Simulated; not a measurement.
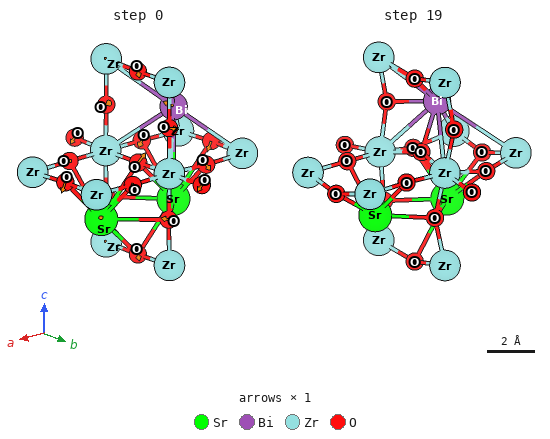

The structure of a defect cell of composition Sr$_{6}$BiZr$_{8}$O$_{24}$ before (left) and after (right) a relaxation, at one scale. The orange arrows give the displacements, at their true length.

The picture is a ball-and-stick view of the atoms within 5.0 Å of the atom that moves most (axes of the cell of the calculation), seen from a free direction.

The calculation used DFT, PBEsol, PAW, plane waves.

Input file:
```yaml
crystal:
  lattice:
    - [8.260000, 0.000000, 0.000000]
    - [0.000000, 8.260000, 0.000000]
    - [0.000000, 0.000000, 8.260000]
  atoms:
    - { symbol: Sr, position: [0.999409, 0.998196, 0.995632] }
    - { symbol: Sr, position: [0.999332, 0.001512, 0.501483] }
    - { symbol: Sr, position: [0.999137, 0.500732, 0.997065] }
    - { symbol: Sr, position: [0.498724, 0.001832, 0.004014] }
    - { symbol: Sr, position: [0.499087, 0.995380, 0.500753] }
    - { symbol: Sr, position: [0.508646, 0.505333, 0.998324] }
    - { symbol: Bi, position: [0.500209, 0.497427, 0.500323], spin: 1 }
    - { symbol: Zr, position: [0.250631, 0.249058, 0.244627] }
    - { symbol: Zr, position: [0.246936, 0.247712, 0.753379] }
    - { symbol: Zr, position: [0.248770, 0.749386, 0.251111] }
    - { symbol: Zr, position: [0.251066, 0.749008, 0.750949] }
    - { symbol: Zr, position: [0.748420, 0.247304, 0.249493] }
    - { symbol: Zr, position: [0.748950, 0.252395, 0.751786] }
    - { symbol: Zr, position: [0.749371, 0.749986, 0.253807] }
    - { symbol: Zr, position: [0.749505, 0.750480, 0.752285] }
    - { symbol: O, position: [0.247949, 0.247373, 0.999033] }
    - { symbol: O, position: [0.250310, 0.251021, 0.504563] }
    - { symbol: O, position: [0.248135, 0.751382, 0.999676] }
    - { symbol: O, position: [0.249406, 0.748488, 0.499160] }
    - { symbol: O, position: [0.751626, 0.255443, 0.999904] }
    - { symbol: O, position: [0.750827, 0.255021, 0.502776] }
    - { symbol: O, position: [0.751588, 0.745978, 0.001714] }
    - { symbol: O, position: [0.750713, 0.749081, 0.502919] }
    - { symbol: O, position: [0.000664, 0.252421, 0.250529] }
    - { symbol: O, position: [0.000615, 0.244669, 0.748921] }
    - { symbol: O, position: [0.999687, 0.748954, 0.248104] }
    - { symbol: O, position: [0.999575, 0.750254, 0.748671] }
    - { symbol: O, position: [0.504037, 0.251030, 0.250403] }
    - { symbol: O, position: [0.497828, 0.255276, 0.745205] }
    - { symbol: O, position: [0.499600, 0.752691, 0.246846] }
    - { symbol: O, position: [0.497193, 0.749094, 0.748303] }
    - { symbol: O, position: [0.244610, 0.000337, 0.251620] }
    - { symbol: O, position: [0.249805, 0.001062, 0.751510] }
    - { symbol: O, position: [0.243775, 0.498345, 0.252501] }
    - { symbol: O, position: [0.248411, 0.499136, 0.750513] }
    - { symbol: O, position: [0.748653, 0.003814, 0.256838] }
    - { symbol: O, position: [0.750846, 0.999740, 0.751584] }
    - { symbol: O, position: [0.748480, 0.503666, 0.250346] }
    - { symbol: O, position: [0.750792, 0.503848, 0.748634] }
  symmetry: { detect: false }
kpoints:
  mp_grid: { grid: [1, 1, 1], shift: [0.25, 0.25, 0.25] }
hamiltonian:
  xc: pbesol
magnetization:
  spin_polarized: true
scf:
  occupations: { method: fermi_dirac, width: 0.01 }
relax:
  f_tol: 0.03
  max_steps: 80
  escape_saddle: false
  adjacent_minimum: "off"
output:
  forces: true
  eigenvalues: true
  populations: true
```

Command:
```bash
dft run in.yaml --threads 8 --pin off --max-ram 13300MiB --runs-dir r --events-out ev --progress --plain
```

### What changed between the two?

The atom that moves furthest is O38 (0.60 Å along [−3 0 2]). By element the largest moves are O 0.60 Å, Bi 0.54 Å, Sr 0.26 Å, Zr 0.12 Å. The cell doesn't change. Near-neighbour distances that change, for instance: Bi7–O21 2.880 → 2.225 Å, Bi7–O39 2.914 → 2.260 Å, Bi7–O38 2.911 → 2.325 Å, Sr3–O39 2.902 → 3.484 Å. Bond angles that change, for instance: Zr12–O38–Zr14 179.4° → 147.3°, Zr8–O34–Zr10 176.6° → 154.4°, Zr13–O39–Zr15 178.3° → 156.7°. The energy falls by 4.129 eV per cell of the calculation in 18 accepted moves (19 points after the start). The largest force component goes from 1.8 to 0.016 eV/Å. The line search rejected the trial step at point 14 of the run, counted from 0. Cost: 2.4 min on 8 threads of Intel(R) Xeon(R) 6975P-C, peak memory 1.7 GiB.

Limits of the set-up: the periodic images lie only 8.3 Å apart, so the values are limited by the cell's size.
